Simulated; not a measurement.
# F6S: levels of theory

The task, for F6S: compare levels of theory; the runs are relaxing the atoms and single point.

Program: an electronic-structure code. Level of theory: DFT PBE0, Gaussian basis def2-TZVPP, and further levels as typed in the inputs. These are calculated values, not measurements.

## (1) The structure to begin with

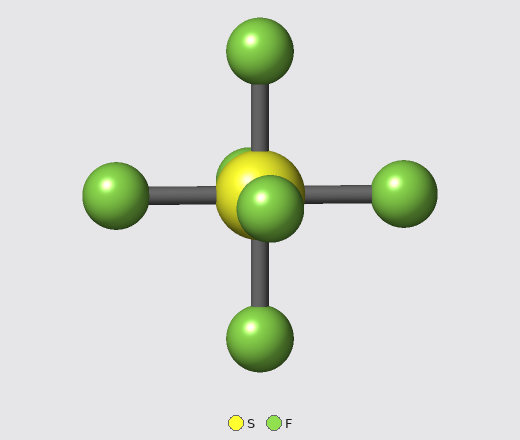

Start, viewed face on; sulfur yellow, fluorine green.

As a file:

```xyz
7

S     0.0000    0.0000    0.0000
F     1.5700    0.0000    0.0000
F    -1.5700    0.0000    0.0000
F     0.0000    1.5700    0.0000
F     0.0000   -1.5700    0.0000
F     0.0000    0.0000    1.5700
F     0.0000    0.0000   -1.5700
```

## (2) Relaxing the atoms: F6S

The input, input.yaml:

```yaml
relax:
  f_tol: 0.001
  max_steps: 200
crystal:
  periodic: [false, false, false]
  atoms:
    - { symbol: S, position_ang: [0.0, 0.0, 0.0] }
    - { symbol: F, position_ang: [1.57, 0.0, 0.0] }
    - { symbol: F, position_ang: [-1.57, 0.0, 0.0] }
    - { symbol: F, position_ang: [0.0, 1.57, 0.0] }
    - { symbol: F, position_ang: [0.0, -1.57, 0.0] }
    - { symbol: F, position_ang: [0.0, 0.0, 1.57] }
    - { symbol: F, position_ang: [0.0, 0.0, -1.57] }
basis:
  gaussian: { orbitals: def2-TZVPP }
hamiltonian:
  xc: pbe0
```

The run is started by

```console
$ dft run input.yaml --threads 4 --pin off --max-ram 12288MiB --backend cpu --events-out ev --progress --plain --runs-dir out
```

Log, cut to the lines that bear on the results:

```text
Warning: RAYON_NUM_THREADS=4 ignored (pool sized by the plan → 4); use --threads N
[...]
Functional definition: PBE0
[...]
1251 factors; their error is unknown
[...]
mean field -27123.83538154 eV, -996.7825650757 hartree, gradient 5.3e-6 eV, S^2 0.000000; 0 other end points of the search recorded, 0 dependent functions left out
[...]
reference -27123.83539467 eV, -996.7825655580 hartree; 35, 35 occupied and 193, 193 virtual orbitals, 1251 factors
relax step   1: F+E_penalty+E_count = -27123.83538154 eV  Δ(F+E_penalty+E_count) = +0.000e0 eV  max|allowed force component| = 1.952e-1 eV/Å  Δτ_max = 0.0000 Å  (28 SCF iters, accepted)
[...]
relax step   3: F+E_penalty+E_count = -27123.83814092 eV  Δ(F+E_penalty+E_count) = -1.038e-3 eV  max|allowed force component| = 1.407e-3 eV/Å  Δτ_max = 0.0029 Å  (30 SCF iters, accepted)
[...]
relax step   4: F+E_penalty+E_count = -27123.83814099 eV  Δ(F+E_penalty+E_count) = -7.461e-8 eV  max|allowed force component| = 9.629e-4 eV/Å  Δτ_max = 0.0001 Å  (20 SCF iters, accepted)
1251 factors; their error is unknown
mean field -27123.83814099 eV, -996.7826664836 hartree, gradient 1.1e-5 eV, S^2 0.000000; 1 other end points of the search recorded, 0 dependent functions left out
[...]
reference -27123.83815410 eV, -996.7826669655 hartree; 35, 35 occupied and 193, 193 virtual orbitals, 1251 factors
Total energy: -27123.83815410 eV, -996.7826669655 hartree
Atom 0 at    -0.000000    -0.000000    -0.000000 Å, force    -0.000000    -0.000000     0.000000 eV/Å
Atom 1 at     1.565335    -0.000000    -0.000000 Å, force    -0.000963    -0.000000    -0.000000 eV/Å
Atom 2 at    -1.565335    -0.000000    -0.000000 Å, force     0.000963    -0.000000     0.000000 eV/Å
Atom 3 at    -0.000000     1.565335     0.000000 Å, force     0.000000    -0.000963    -0.000000 eV/Å
Atom 4 at     0.000000    -1.565335     0.000000 Å, force     0.000000     0.000963    -0.000000 eV/Å
Atom 5 at     0.000000     0.000000     1.565335 Å, force    -0.000000     0.000000    -0.000963 eV/Å
Atom 6 at     0.000000     0.000000    -1.565335 Å, force     0.000000     0.000000     0.000963 eV/Å
Dipole moment:    -0.000000    -0.000000    -0.000000 e Å
```

Run time: 30 s. Hardware: 4 threads of Arm Neoverse N1, shared host; peak memory 0.65 GiB.

The steps of the relaxation:

| step | energy from step 1 (eV) | largest force component (eV/Å) |
| --- | --- | --- |
| 1 | 0.0000 | 0.1952 |
| 2 | -0.0017 | 0.1203 |
| 3 | -0.0028 | 0.0014 |
| 4 | -0.0028 | 0.0010 |

Step 1 is the start.

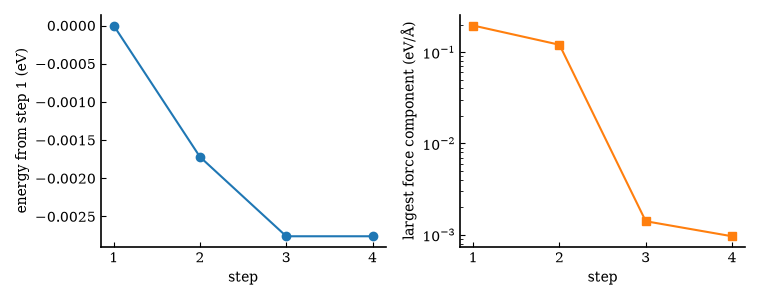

Energy and largest force along the relaxation.

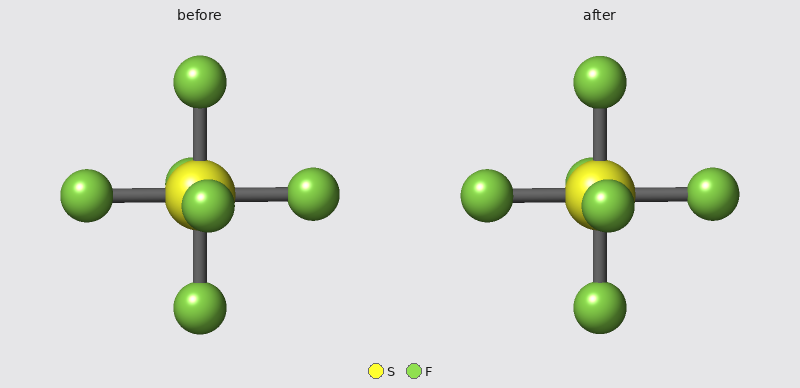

Before and after, at one scale. The change is too small to see at this scale.

Before: Bond lengths: S1–F2 1.570 Å, S1–F3 1.570 Å, S1–F4 1.570 Å, S1–F5 1.570 Å, S1–F6 1.570 Å, S1–F7 1.570 Å. Angles (14 of 15 angles, heavy atoms first): F2–S1–F3 180.0°, F2–S1–F4 90.0°, F2–S1–F5 90.0°, F2–S1–F6 90.0°, F2–S1–F7 90.0°, F3–S1–F4 90.0°, F3–S1–F5 90.0°, F3–S1–F6 90.0°, F3–S1–F7 90.0°, F4–S1–F5 180.0°, F4–S1–F6 90.0°, F4–S1–F7 90.0°, F5–S1–F6 90.0°, F5–S1–F7 90.0°.

After: Bond lengths: S1–F2 1.565 Å, S1–F3 1.565 Å, S1–F4 1.565 Å, S1–F5 1.565 Å, S1–F6 1.565 Å, S1–F7 1.565 Å. Angles (14 of 15 angles, heavy atoms first): F2–S1–F3 180.0°, F2–S1–F4 90.0°, F2–S1–F5 90.0°, F2–S1–F6 90.0°, F2–S1–F7 90.0°, F3–S1–F4 90.0°, F3–S1–F5 90.0°, F3–S1–F6 90.0°, F3–S1–F7 90.0°, F4–S1–F5 180.0°, F4–S1–F6 90.0°, F4–S1–F7 90.0°, F5–S1–F6 90.0°, F5–S1–F7 90.0°.

## (3) Single point: Hartree-Fock, Gaussian basis def2-TZVPPD

It takes the final geometry of step 2.

The input, input.yaml:

```yaml
crystal:
  periodic: [false, false, false]
  atoms:
    - { symbol: S, position_ang: [0.0, 0.0, 0.0] }
    - { symbol: F, position_ang: [1.56533546, 0.0, 0.0] }
    - { symbol: F, position_ang: [-1.56533546, 0.0, 0.0] }
    - { symbol: F, position_ang: [0.0, 1.56533546, 0.0] }
    - { symbol: F, position_ang: [0.0, -1.56533546, 0.0] }
    - { symbol: F, position_ang: [0.0, 0.0, 1.56533546] }
    - { symbol: F, position_ang: [0.0, 0.0, -1.56533546] }
basis:
  gaussian: { orbitals: def2-TZVPPD.json }
hamiltonian:
  xc: hf
output:
  orbitals: {}
```

The run is started by

```console
$ dft run input.yaml --threads 4 --pin off --max-ram 12288MiB --backend cpu --events-out ev --progress --plain --runs-dir out
```

Log:

```text
Warning: RAYON_NUM_THREADS=4 ignored (pool sized by the plan → 4); use --threads N
Engine: dft, aarch64-unknown-linux-gnu
Functional definition: HF
  exchange = exact_x
  correlation = 0
1773 factors; their error is unknown
mean field evaluation 1: about -27049.4744 eV, gradient 7.2e1 eV
mean field evaluation 2: about -27053.9726 eV, gradient 5.1e1 eV
mean field evaluation 4: about -27057.3945 eV, gradient 1.0e0 eV
mean field evaluation 8: about -27057.7279 eV, gradient 6.3e-1 eV
mean field -27057.72819779 eV, -994.3531708820 hartree, gradient 9.1e-6 eV, S^2 0.000000; 0 other end points of the search recorded, 0 dependent functions left out
reference -27057.72819779 eV, -994.3531708820 hartree; 35, 35 occupied and 256, 256 virtual orbitals, 1773 factors
Total energy: -27057.72819779 eV, -994.3531708820 hartree
```

Wall time 5.8 s (4 threads of Arm Neoverse N1, shared host); peak memory 1 GiB.

## (4) Single point: LDA, Gaussian basis def2-TZVPPD

It takes the final geometry of step 2.

Edit input.yaml of step 3 so:

```diff
@@ -13,3 +13,3 @@
 hamiltonian:
-  xc: hf
+  xc: lda
 output:
```

The run is started by

```console
$ dft run input.yaml --threads 4 --pin off --max-ram 12288MiB --backend cpu --events-out ev --progress --plain --runs-dir out
```

Log:

```text
Warning: RAYON_NUM_THREADS=4 ignored (pool sized by the plan → 4); use --threads N
[... 1 set-up line as earlier in the session ...]
Functional definition: SPW92
  exchange = slater_x
  correlation = pw_c
1500 factors; their error is unknown
mean field evaluation 1: about -26997.1658 eV, gradient 7.5e1 eV
mean field evaluation 2: about -26974.0281 eV, gradient 1.6e2 eV
mean field evaluation 4: about -27004.1956 eV, gradient 3.7e0 eV
mean field evaluation 8: about -27004.2190 eV, gradient 7.2e-2 eV
mean field evaluation 16: about -27004.2062 eV, gradient 1.6e-5 eV
mean field -27004.20620470 eV, -992.3862739142 hartree, gradient 6.1e-6 eV, S^2 0.000000; 0 other end points of the search recorded, 0 dependent functions left out
reference -27004.20626529 eV, -992.3862761411 hartree; 35, 35 occupied and 256, 256 virtual orbitals, 1500 factors
Total energy: -27004.20626529 eV, -992.3862761411 hartree
```

Wall time 3.2 s (4 threads of Arm Neoverse N1, shared host); peak memory 0.49 GiB.

## (5) Single point: PBE, Gaussian basis def2-TZVPPD

It takes the final geometry of step 2.

Edit input.yaml of step 4 so:

```diff
@@ -13,3 +13,3 @@
 hamiltonian:
-  xc: lda
+  xc: pbe
 output:
```

The run is started by

```console
$ dft run input.yaml --threads 4 --pin off --max-ram 12288MiB --backend cpu --events-out ev --progress --plain --runs-dir out
```

Log:

```text
Warning: RAYON_NUM_THREADS=4 ignored (pool sized by the plan → 4); use --threads N
[... 1 set-up line as earlier in the session ...]
Functional definition: PBE
  parameter kappa = 0.804
  parameter beta = 0.06672455060314922
  exchange = pbe_x(kappa = kappa, mu = beta*pi^2/3)
  correlation = pbe_c(beta = beta)
1500 factors; their error is unknown
mean field evaluation 1: about -27115.6582 eV, gradient 7.9e1 eV
mean field evaluation 2: about -27092.0113 eV, gradient 1.6e2 eV
mean field evaluation 4: about -27123.4335 eV, gradient 3.5e0 eV
mean field evaluation 8: about -27123.4593 eV, gradient 6.7e-2 eV
mean field evaluation 16: about -27123.4462 eV, gradient 1.5e-5 eV
mean field -27123.44616859 eV, -996.7682617634 hartree, gradient 1.0e-5 eV, S^2 0.000000; 0 other end points of the search recorded, 0 dependent functions left out
reference -27123.44622997 eV, -996.7682640191 hartree; 35, 35 occupied and 256, 256 virtual orbitals, 1500 factors
Total energy: -27123.44622997 eV, -996.7682640191 hartree
```

Run time: 5.3 s. Hardware: 4 threads of Arm Neoverse N1, shared host; peak memory 0.49 GiB.

## (6) Single point: r2SCAN, Gaussian basis def2-TZVPPD

It takes the final geometry of step 2.

Edit input.yaml of step 5 so:

```diff
@@ -13,3 +13,3 @@
 hamiltonian:
-  xc: pbe
+  xc: r2scan
 output:
```

The run is started by

```console
$ dft run input.yaml --threads 4 --pin off --max-ram 12288MiB --backend cpu --events-out ev --progress --plain --runs-dir out
```

Log:

```text
Warning: RAYON_NUM_THREADS=4 ignored (pool sized by the plan → 4); use --threads N
[... 1 set-up line as earlier in the session ...]
Functional definition: r2SCAN
  parameter k0 = 0.174
  parameter k1 = 0.065
  parameter a1 = 4.9479
  exchange = r2scan_x(k0 = k0, k1 = k1, a1 = a1)
  correlation = r2scan_c
1500 factors; their error is unknown
mean field evaluation 1: about -27128.7966 eV, gradient 7.6e1 eV
mean field evaluation 2: about -27112.6144 eV, gradient 1.4e2 eV
mean field evaluation 4: about -27136.1178 eV, gradient 2.5e0 eV
mean field evaluation 8: about -27136.1221 eV, gradient 6.5e-2 eV
mean field evaluation 16: about -27136.1085 eV, gradient 3.1e-5 eV
mean field -27136.10848328 eV, -997.2335932455 hartree, gradient 2.9e-5 eV, S^2 0.000000; 0 other end points of the search recorded, 0 dependent functions left out
reference -27136.10850455 eV, -997.2335940272 hartree; 35, 35 occupied and 256, 256 virtual orbitals, 1500 factors
Total energy: -27136.10850455 eV, -997.2335940272 hartree
```

It took 11 s on 4 threads of Arm Neoverse N1, shared host; peak memory 0.53 GiB.

## (7) Single point: B3LYP, Gaussian basis def2-TZVPPD

It takes the final geometry of step 2.

Edit input.yaml of step 6 so:

```diff
@@ -13,3 +13,3 @@
 hamiltonian:
-  xc: r2scan
+  xc: { name: B3LYP }
 output:
```

The run is started by

```console
$ dft run input.yaml --threads 4 --pin off --max-ram 12288MiB --backend cpu --events-out ev --progress --plain --runs-dir out
```

Log:

```text
Warning: RAYON_NUM_THREADS=4 ignored (pool sized by the plan → 4); use --threads N
[... 1 set-up line as earlier in the session ...]
Functional definition: B3LYP
  parameter a0 = 0.2
  parameter ax = 0.72
  parameter ac = 0.81
  exchange = (1 - a0 - ax)*slater_x + ax*b88_x + a0*exact_x
  correlation = (1 - ac)*vwn_rpa_c + ac*lyp_c
1526 factors; their error is unknown
mean field evaluation 1: about -27134.3942 eV, gradient 8.1e1 eV
mean field evaluation 2: about -27119.4495 eV, gradient 1.4e2 eV
mean field evaluation 4: about -27142.8677 eV, gradient 2.3e0 eV
mean field evaluation 8: about -27142.8869 eV, gradient 3.4e-2 eV
mean field evaluation 16: about -27142.9417 eV, gradient 5.4e-5 eV
mean field -27142.94173230 eV, -997.4847105153 hartree, gradient 5.4e-5 eV, S^2 0.000000; 0 other end points of the search recorded, 0 dependent functions left out
reference -27142.94201190 eV, -997.4847207905 hartree; 35, 35 occupied and 256, 256 virtual orbitals, 1526 factors
Total energy: -27142.94201190 eV, -997.4847207905 hartree
```

Run time: 9.6 s. Hardware: 4 threads of Arm Neoverse N1, shared host; peak memory 0.97 GiB.

## (8) Single point: PBE0, Gaussian basis def2-TZVPPD

It takes the final geometry of step 2.

Edit input.yaml of step 7 so:

```diff
@@ -13,3 +13,3 @@
 hamiltonian:
-  xc: { name: B3LYP }
+  xc: pbe0
 output:
```

The run is started by

```console
$ dft run input.yaml --threads 4 --pin off --max-ram 12288MiB --backend cpu --events-out ev --progress --plain --runs-dir out
```

Log:

```text
Warning: RAYON_NUM_THREADS=4 ignored (pool sized by the plan → 4); use --threads N
[... 2 set-up lines as earlier in the session ...]
  parameter a = 0.25
[... 2 set-up lines as earlier in the session ...]
  exchange = (1 - a)*pbe_x(kappa = kappa, mu = beta*pi^2/3) + a*exact_x
[... 1 set-up line as earlier in the session ...]
1538 factors; their error is unknown
mean field evaluation 1: about -27116.5275 eV, gradient 7.4e1 eV
mean field evaluation 2: about -27106.1668 eV, gradient 1.2e2 eV
mean field evaluation 4: about -27123.8675 eV, gradient 1.6e0 eV
mean field evaluation 8: about -27123.9466 eV, gradient 4.3e-2 eV
mean field -27123.94660377 eV, -996.7866524173 hartree, gradient 4.1e-5 eV, S^2 0.000000; 0 other end points of the search recorded, 0 dependent functions left out
reference -27123.94664859 eV, -996.7866540644 hartree; 35, 35 occupied and 256, 256 virtual orbitals, 1538 factors
Total energy: -27123.94664859 eV, -996.7866540644 hartree
```

Run time: 8 s. Hardware: 4 threads of Arm Neoverse N1, shared host; peak memory 0.99 GiB.

## (9) Single point: BHLYP, Gaussian basis def2-TZVPPD

It takes the final geometry of step 2.

Edit input.yaml of step 8 so:

```diff
@@ -13,3 +13,3 @@
 hamiltonian:
-  xc: pbe0
+  xc: { name: BHLYP }
 output:
```

The run is started by

```console
$ dft run input.yaml --threads 4 --pin off --max-ram 12288MiB --backend cpu --events-out ev --progress --plain --runs-dir out
```

Log:

```text
Warning: RAYON_NUM_THREADS=4 ignored (pool sized by the plan → 4); use --threads N
[... 1 set-up line as earlier in the session ...]
Functional definition: BHLYP
  parameter a = 0.5
  exchange = (1 - a)*b88_x + a*exact_x
  correlation = lyp_c
1684 factors; their error is unknown
mean field evaluation 1: about -27128.4086 eV, gradient 7.6e1 eV
mean field evaluation 2: about -27124.9201 eV, gradient 9.6e1 eV
mean field evaluation 4: about -27136.3898 eV, gradient 4.8e-1 eV
mean field evaluation 8: about -27136.5546 eV, gradient 3.6e-1 eV
mean field -27136.55473537 eV, -997.2499927073 hartree, gradient 8.9e-5 eV, S^2 0.000000; 0 other end points of the search recorded, 0 dependent functions left out
reference -27136.55491569 eV, -997.2499993342 hartree; 35, 35 occupied and 256, 256 virtual orbitals, 1684 factors
Total energy: -27136.55491569 eV, -997.2499993342 hartree
```

Run time: 9.7 s. Hardware: 4 threads of Arm Neoverse N1, shared host; peak memory 1 GiB.

## (10) Single point: CAM-B3LYP, Gaussian basis def2-TZVPPD

It takes the final geometry of step 2.

Edit input.yaml of step 9 so:

```diff
@@ -13,3 +13,3 @@
 hamiltonian:
-  xc: { name: BHLYP }
+  xc: { name: CAM-B3LYP }
 output:
```

The run is started by

```console
$ dft run input.yaml --threads 4 --pin off --max-ram 12288MiB --backend cpu --events-out ev --progress --plain --runs-dir out
```

Log:

```text
Warning: RAYON_NUM_THREADS=4 ignored (pool sized by the plan → 4); use --threads N
[... 1 set-up line as earlier in the session ...]
Functional definition: CAM-B3LYP
  parameter alpha = 0.19
  parameter beta = 0.46
  parameter omega = 0.33/bohr
[... 1 set-up line as earlier in the session ...]
  exchange = (1 - alpha - beta)*b88_x + beta*b88_x_sr(omega) + alpha*exact_x + beta*exact_x_lr(omega)
  correlation = (1 - ac)*vwn5_c + ac*lyp_c
1526 factors; their error is unknown
387 factors; integrals over basis functions are off by at most 2.0e-5 eV
mean field evaluation 1: about -27130.6306 eV, gradient 8.2e1 eV
mean field evaluation 2: about -27123.4493 eV, gradient 1.2e2 eV
mean field evaluation 4: about -27139.7457 eV, gradient 7.7e-1 eV
mean field evaluation 8: about -27139.8052 eV, gradient 2.3e-1 eV
mean field evaluation 16: about -27139.8053 eV, gradient 2.2e-5 eV
mean field -27139.80527330 eV, -997.3694477732 hartree, gradient 2.2e-5 eV, S^2 0.000000; 0 other end points of the search recorded, 0 dependent functions left out
reference -27139.80541013 eV, -997.3694528014 hartree; 35, 35 occupied and 256, 256 virtual orbitals, 1526 factors
Total energy: -27139.80541013 eV, -997.3694528014 hartree
```

Run time: 11 s. Hardware: 4 threads of Arm Neoverse N1, shared host; peak memory 1.1 GiB.

## (11) Single point: LC-wPBE, Gaussian basis def2-TZVPPD

It takes the final geometry of step 2.

Edit input.yaml of step 10 so:

```diff
@@ -13,3 +13,3 @@
 hamiltonian:
-  xc: { name: CAM-B3LYP }
+  xc: { name: LC-wPBE }
 output:
```

The run is started by

```console
$ dft run input.yaml --threads 4 --pin off --max-ram 12288MiB --backend cpu --events-out ev --progress --plain --runs-dir out
```

Log:

```text
Warning: RAYON_NUM_THREADS=4 ignored (pool sized by the plan → 4); use --threads N
[... 1 set-up line as earlier in the session ...]
Functional definition: LC-wPBE
  parameter omega = 0.4/bohr
  exchange = pbe_x_sr(omega) + exact_x_lr(omega)
  correlation = pbe_c
1500 factors; their error is unknown
424 factors; integrals over basis functions are off by at most 2.6e-5 eV
mean field evaluation 1: about -27121.7617 eV, gradient 8.3e1 eV
mean field evaluation 2: about -27119.1651 eV, gradient 1.0e2 eV
mean field evaluation 4: about -27131.4710 eV, gradient 5.3e-1 eV
mean field evaluation 8: about -27131.4575 eV, gradient 1.8e-1 eV
mean field evaluation 16: about -27131.4575 eV, gradient 3.2e-5 eV
mean field -27131.45751285 eV, -997.0626732349 hartree, gradient 3.2e-5 eV, S^2 0.000000; 0 other end points of the search recorded, 0 dependent functions left out
reference -27131.45751286 eV, -997.0626732353 hartree; 35, 35 occupied and 256, 256 virtual orbitals, 1500 factors
Total energy: -27131.45751286 eV, -997.0626732353 hartree
```

It took 6.3 s on 4 threads of Arm Neoverse N1, shared host; peak memory 0.71 GiB.

## (12) Single point: wB97X-V, Gaussian basis def2-TZVPPD

It takes the final geometry of step 2.

Edit input.yaml of step 11 so:

```diff
@@ -13,3 +13,3 @@
 hamiltonian:
-  xc: { name: LC-wPBE }
+  xc: { name: wB97X-V }
 output:
```

The run is started by

```console
$ dft run input.yaml --threads 4 --pin off --max-ram 12288MiB --backend cpu --events-out ev --progress --plain --runs-dir out
```

Log, cut to the lines that bear on the results:

```text
Warning: RAYON_NUM_THREADS=4 ignored (pool sized by the plan → 4); use --threads N
[...]
Functional definition: wB97X-V
[...]
      + integral(e_c_pw_opposite_spin*poly(b97_u_opposite, cos0, cos1)) + vv10(b, c)
1521 factors; their error is unknown
372 factors; integrals over basis functions are off by at most 1.4e-5 eV
[...]
mean field -27135.84910175 eV, -997.2240611502 hartree, gradient 4.2e-5 eV, S^2 0.000000; 0 other end points of the search recorded, 0 dependent functions left out
reference -27135.84909881 eV, -997.2240610421 hartree; 35, 35 occupied and 256, 256 virtual orbitals, 1521 factors
Total energy: -27135.84909881 eV, -997.2240610421 hartree
```

It took 19 s on 4 threads of Arm Neoverse N1, shared host; peak memory 1.2 GiB.

## (13) The runs side by side

| step | level | energy (eV) | charge | 2S+1 typed | ⟨S²⟩ | dipole (D) | time |
| --- | --- | --- | --- | --- | --- | --- | --- |
| 2 | PBE0, Gaussian basis def2-TZVPP | -27123.838 | 0 | 1 | 0.00 | 0.00 | 30 s |
| 3 | Hartree-Fock, Gaussian basis def2-TZVPPD | -27057.728 | 0 | 1 | 0.00 | n/a | 5.8 s |
| 4 | LDA, Gaussian basis def2-TZVPPD | -27004.206 | 0 | 1 | 0.00 | n/a | 3.2 s |
| 5 | PBE, Gaussian basis def2-TZVPPD | -27123.446 | 0 | 1 | 0.00 | n/a | 5.3 s |
| 6 | r2SCAN, Gaussian basis def2-TZVPPD | -27136.109 | 0 | 1 | 0.00 | n/a | 11 s |
| 7 | B3LYP, Gaussian basis def2-TZVPPD | -27142.942 | 0 | 1 | 0.00 | n/a | 9.6 s |
| 8 | PBE0, Gaussian basis def2-TZVPPD | -27123.947 | 0 | 1 | 0.00 | n/a | 8 s |
| 9 | BHLYP, Gaussian basis def2-TZVPPD | -27136.555 | 0 | 1 | 0.00 | n/a | 9.7 s |
| 10 | CAM-B3LYP, Gaussian basis def2-TZVPPD | -27139.805 | 0 | 1 | 0.00 | n/a | 11 s |
| 11 | LC-wPBE, Gaussian basis def2-TZVPPD | -27131.458 | 0 | 1 | 0.00 | n/a | 6.3 s |
| 12 | wB97X-V, Gaussian basis def2-TZVPPD | -27135.849 | 0 | 1 | 0.00 | n/a | 19 s |

Totals of different systems or levels have different zeros; only balanced differences at one level mean anything.

**Reading.** The rows set the runs side by side; convergence of the settings was not tested in this session.
